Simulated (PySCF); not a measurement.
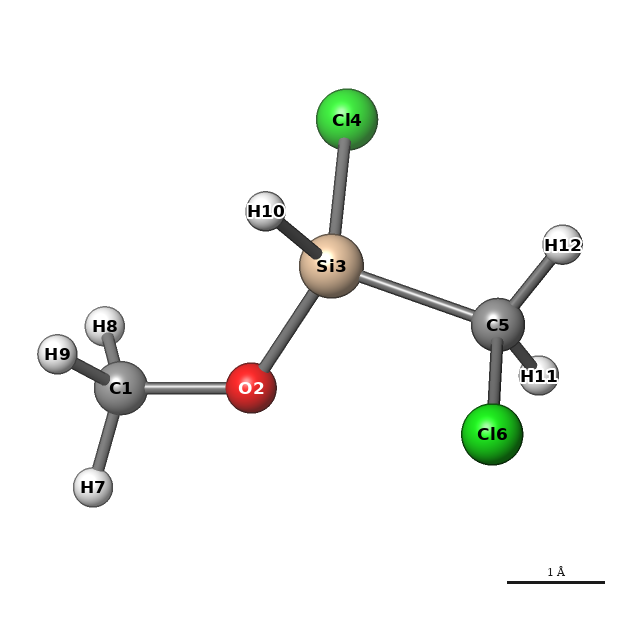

The atoms are numbered. The computed structure is the end point of a PBE0-D3(BJ)/def2-SVP optimisation. No frequency run is at hand to confirm it as a minimum.

List the bonds and their lengths.

```tsv
bond	length (Å)	order
C1–O2	1.403	single
C1–H7	1.100	single
C1–H8	1.104	single
C1–H9	1.105	single
O2–Si3	1.643	single
Si3–Cl4	2.074	single
Si3–C5	1.870	single
Si3–H10	1.486	single
C5–Cl6	1.788	single
C5–H11	1.100	single
C5–H12	1.099	single
```

Time and hardware: the PBE0-D3(BJ)/def2-SVP geometry optimisation behind this (12 atoms in its input) took 1.8 min of wall time on one thread of Arm Neoverse V1, with a peak memory of 0.52 GiB. The host was shared with other jobs.
